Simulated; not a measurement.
# Calculations on CH₅BO

Part 1: Relaxation

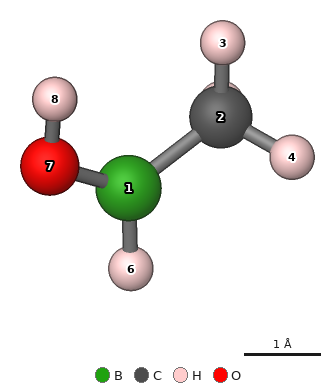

Starting structure of CH₅BO. The picture is a ball-and-stick view, seen at a tilt.

The run was meant to prepare an end point of a later path (reaction) calculation, from a guessed geometry; whether the relaxed structure still is that end point isn't judged here.

Computed with an electronic-structure code, RKS PBE0-D4/def2-SVP.

Input
```yaml
crystal:
  periodic: [false, false, false]
  atoms:
    - { symbol: B, position_ang: [0.401436, -0.052292, -0.053358] }
    - { symbol: C, position_ang: [0.710331, -0.06212, 1.490986] }
    - { symbol: H, position_ang: [-0.122329, -0.342571, 2.157231] }
    - { symbol: H, position_ang: [1.558918, -0.737909, 1.686584] }
    - { symbol: H, position_ang: [1.060908, 0.943384, 1.780347] }
    - { symbol: H, position_ang: [1.334333, 0.215795, -0.742134] }
    - { symbol: O, position_ang: [-0.787882, -0.302573, -0.635137] }
    - { symbol: H, position_ang: [-1.478615, -0.508413, 0.004282] }
basis:
  gaussian: { orbitals: def2-SVP }
hamiltonian:
  xc: pbe0
  dispersion: d4
relax:
  f_tol: 0.03
  max_steps: 50
```

Command:
```bash
dft run input.yaml --threads 1 --pin off --max-ram 2048MiB --backend cpu --events-out ev --progress --plain --runs-dir out
```

Predict the outcome.

After 3 accepted moves (4 points after the start) the energy has fallen by 0.038 eV. The largest force component goes from 0.72 to 0.012 eV/Å. The line search rejected the trial step at point 3 of the run, counted from 0. The largest move after the best rigid fit is that of H6, 0.10 Å. Largest moves by element: H 0.10 Å, B 0.03 Å, O 0.03 Å, C 0.01 Å. Near-neighbour distances that change, for instance: B1–H6 1.190 → 1.214 Å, B1–O7 1.347 → 1.352 Å, B1–C2 1.575 → 1.571 Å. Bond angles that change, for instance: C2–B1–H6 114.5° → 121.2°, H6–B1–O7 118.9° → 114.8°, C2–B1–O7 126.5° → 124.0°. The run took 8.2 s on 1 thread of Arm Neoverse V2, on a shared host, peak memory 0.13 GiB.

The structure at the end:

```xyz
8

B     0.4331   -0.0409   -0.0520
C     0.7063   -0.0599    1.4948
H    -0.1561   -0.3386    2.1222
H     1.5371   -0.7505    1.7189
H     1.0589    0.9359    1.8154
H     1.3141    0.2249   -0.8437
O    -0.7693   -0.3052   -0.6101
H    -1.4471   -0.5125    0.0432
```

The end point in the same view:

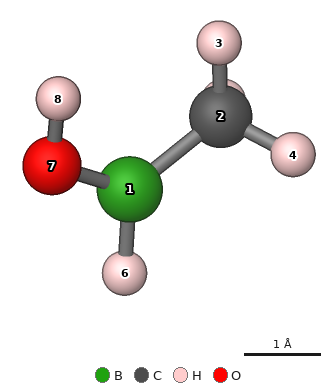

Part 2: Relaxation

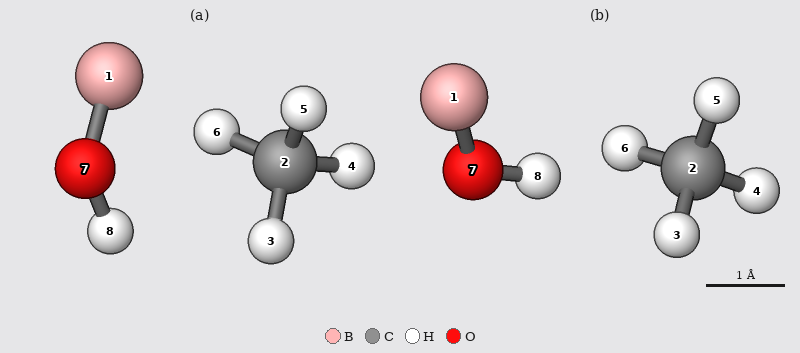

The structure of CH5BO before (left) and after (right) a relaxation, at one scale.

The picture is a ball-and-stick view, seen from a free direction.

The run was meant to prepare an end point of a later path (reaction) calculation, from a guessed geometry; whether the relaxed structure still is that end point isn't judged here.

Theory: RKS PBE0-D4/def2-SVP. (no spin polarisation; force threshold 0.03 eV/Å; at most 50 steps)

> Describe what moved and what it gained.

B1 moves most after the best rigid fit: 1.24 Å. Largest moves by element: B 1.24 Å, H 0.87 Å, O 0.34 Å, C 0.14 Å. Among the contacts that change: B1–O7 1.299 → 1.292 Å, O7–H8 0.964 → 0.971 Å. Over 20 accepted moves (26 points after the start) the energy falls by 5.41 kcal/mol. Largest force component: 0.45 eV/Å at the start, 0.01 eV/Å at the end. The line search rejected the trial steps at points 3, 7, 13, 14, 16, 23 of the run, counted from 0. The forces were under the threshold at step 12 (counted from 0), but the run went on from there. Cost: 38 s on 1 thread of Arm Neoverse V2 (shared host), peak memory 0.13 GiB.

Limits of the set-up: the start holds two separate molecules, 2.2 Å apart at their closest, whose relative position is a soft coordinate.

Part 3: Path

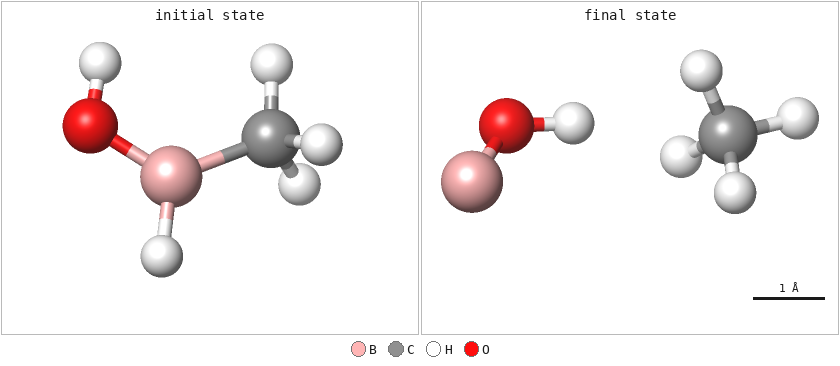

The two relaxed end points of a path for CH₅BO. The picture is a ball-and-stick view, seen at a tilt.

Level of theory: RKS PBE0-D4/def2-SVP.

Run with 5 movable images; climbing image; force threshold 0.05 eV/Å; iteration limit 60.

Start:
```xyz
8

B     0.4331   -0.0409   -0.0520
C     0.7062   -0.0599    1.4949
H    -0.1562   -0.3386    2.1221
H     1.5370   -0.7505    1.7190
H     1.0589    0.9359    1.8155
H     1.3143    0.2248   -0.8436
O    -0.7692   -0.3051   -0.6102
H    -1.4470   -0.5125    0.0430
```

End:
```xyz
8

B    -1.5408    0.8618   -1.1752
C     1.1372   -0.2126    1.5252
H     0.1649   -0.6498    1.7977
H     1.8811   -0.5651    2.2510
H     1.0778    0.8827    1.5612
H     1.4590   -0.5376    0.5242
O    -1.0911   -0.2689   -0.7414
H    -0.4110   -0.3570   -0.0540
```

Q: Predict the minimum-energy path and its barrier.

A: The energy climbs by 425.7 kJ/mol to image 2 and then falls by 165.8 kJ/mol, so the end point sits at +259.9 kJ/mol. Breaking: B1–C2 (1.57 → 2.09 at the top → 3.95 Å), B1–H6 (1.21 → 1.25 at the top → 3.72 Å). Forming: C2–H6 (2.43 → 1.51 at the top → 1.10 Å). The band is converged. At the top, the vibrational analysis gives one imaginary mode (1401i cm⁻¹), as a transition state must have.

Energies of the converged images:

```
image  path (Å)  E (kJ/mol)
    0      0.00         0.0
    1      3.37         2.7
    2      6.75       425.7
    3      8.31       262.6
    4      9.87       260.5
    5     11.43       260.7
    6     12.99       259.9
```

The geometry at the top of the path:

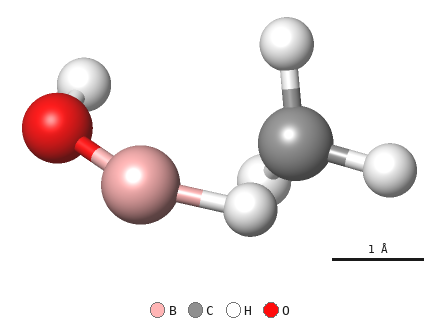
